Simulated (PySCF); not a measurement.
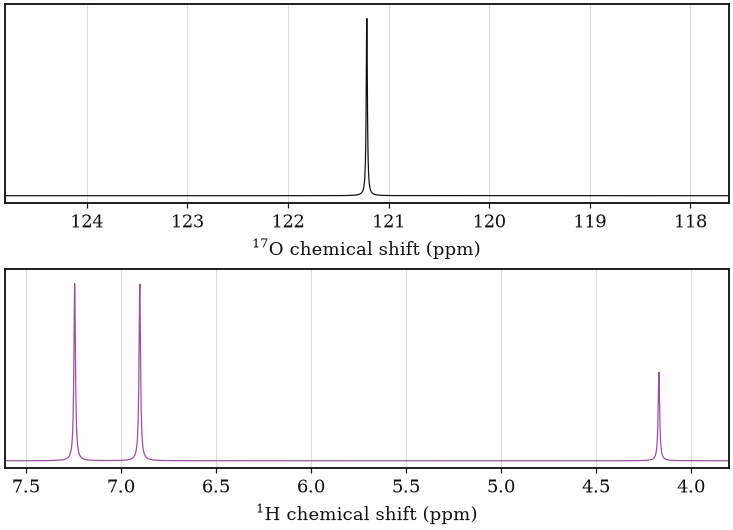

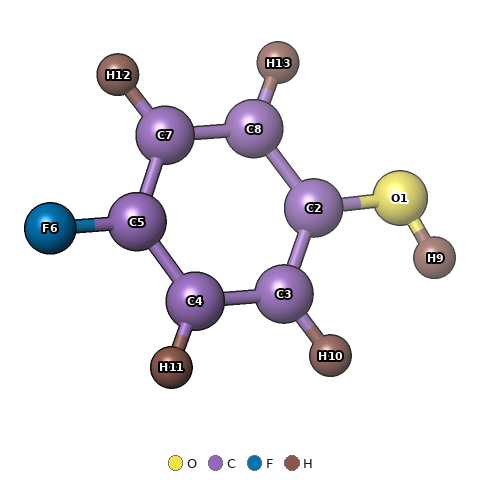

Spectrum and numbered structure of C₆H₅FO (4-fluorophenol), SMILES Oc1ccc(F)cc1. GIAO shifts, PBE0/pcSseg-1 in PySCF, at a GFN2-xTB geometry (no frequency check), against H₂O for ¹⁷O and TMS for ¹H computed at the same level (¹⁷O: a single water molecule, while the usual scale starts at liquid water and gives values some tens of ppm lower). Gas phase, fully decoupled, line heights follow the number of nuclei, widths are arbitrary (no quadrupolar broadening); values of one conformer, averaged over nuclei that symmetry or rotation about single bonds exchange, these motions taken as fast. Protons on N, O or S are those of the isolated molecule, without hydrogen bonds to neighbours or exchange.

Question: Where does the ¹⁷O line lie?

Answer: At 121.2 ppm (O1).

Question: Which ¹H nuclei are the least shielded, and which the most?

Answer: Least shielded: H11 and H12 at 7.24 ppm. Most shielded: H9 at 4.17 ppm.

Known limits of this run: the tight-binding geometry is rougher than a DFT one and adds to the error.

Run time: the PBE0/pcSseg-1 NMR shielding run behind this (13 atoms in its input) took 17 s of wall time on one thread of Arm Neoverse V1, with a peak memory of 0.73 GiB. The host was shared, so the time is rough.
